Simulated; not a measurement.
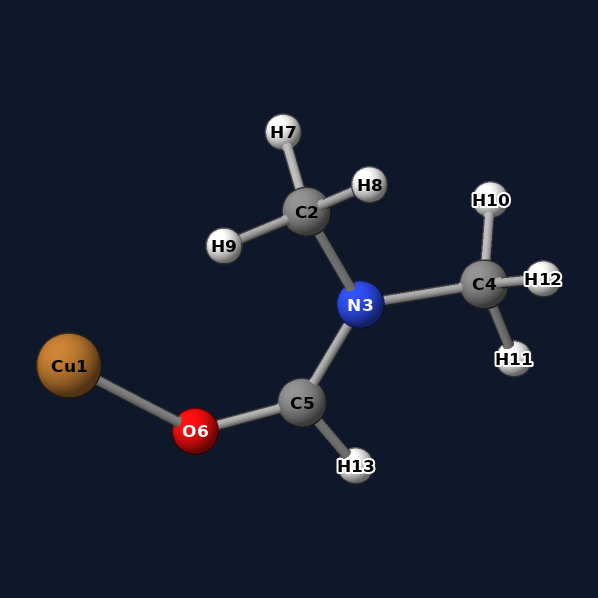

The questions are on Mulliken charges. State: charge +1, singlet. Computed geometry: PBE-D4/def2-SVP optimisation. No frequency run is at hand to confirm it as a minimum. Other spin states may lie lower. Level of theory: RKS PBE-D4/def2-SVP.

List the Mulliken charges.

| atom | value (e) |
| --- | --- |
| Cu1 | 0.63 |
| C2 | 0.03 |
| N3 | −0.24 |
| C4 | 0.04 |
| C5 | 0.24 |
| O6 | −0.30 |
| H7 | 0.10 |
| H8 | 0.10 |
| H9 | 0.03 |
| H10 | 0.09 |
| H11 | 0.08 |
| H12 | 0.09 |
| H13 | 0.09 |

Mulliken values depend strongly on the basis set and can even reverse the polarity of a bond.

The run behind this (13 atoms in its input) took 19 s on one NVIDIA H100 GPU, with 2 threads (processor not recorded). The GPU was shared, so the time is rough. The program was a development build.
